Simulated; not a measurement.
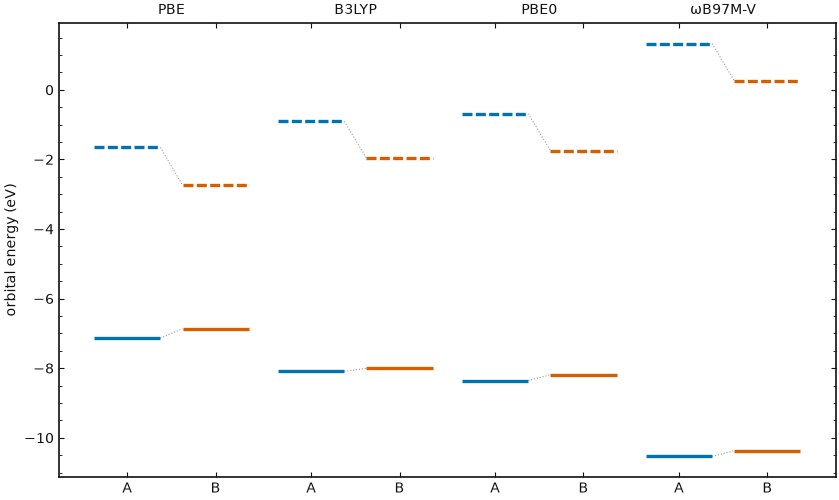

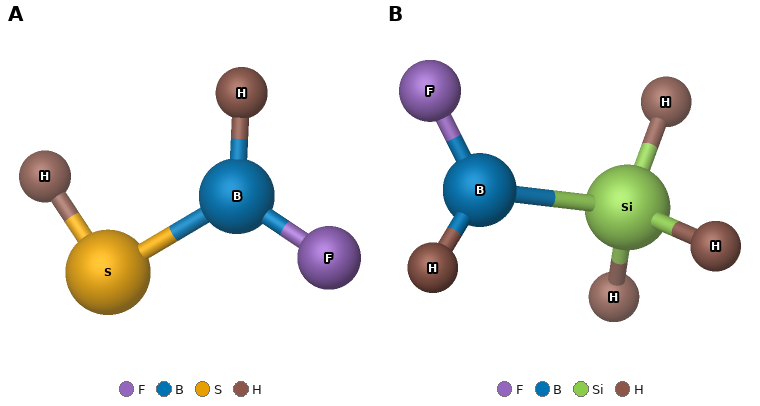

One change: A, BH₂SF (SMILES FBS), becomes B, BSiH₄F (SMILES FB[SiH3]). SH on B is replaced by SiH₃. HOMO (solid) and LUMO (dashed) computed in def2-TZVPP at PBE0-D4/def2-TZVP geometries, both minima by their frequencies, gas phase. Empty levels above zero depend strongly on the basis.

What does the change do to HOMO and LUMO?

PBE: the HOMO rises by 0.27 eV, the LUMO falls by 1.09 eV, and the separation goes from 5.48 to 4.12 eV. B3LYP: the HOMO rises by 0.09 eV, the LUMO falls by 1.05 eV, and the separation goes from 7.19 to 6.04 eV. PBE0: the HOMO rises by 0.17 eV, the LUMO falls by 1.06 eV, and the separation goes from 7.67 to 6.44 eV. ωB97M-V: the HOMO rises by 0.17 eV, the LUMO falls by 1.06 eV, and the separation goes from 11.86 to 10.63 eV.

Do the functionals agree on the effect?

They agree on the direction for both levels; the HOMO shift lies between 0.09 and 0.27 eV and the LUMO shift between −1.09 and −1.05 eV, while the separations themselves differ by up to 6.5 eV between functionals.
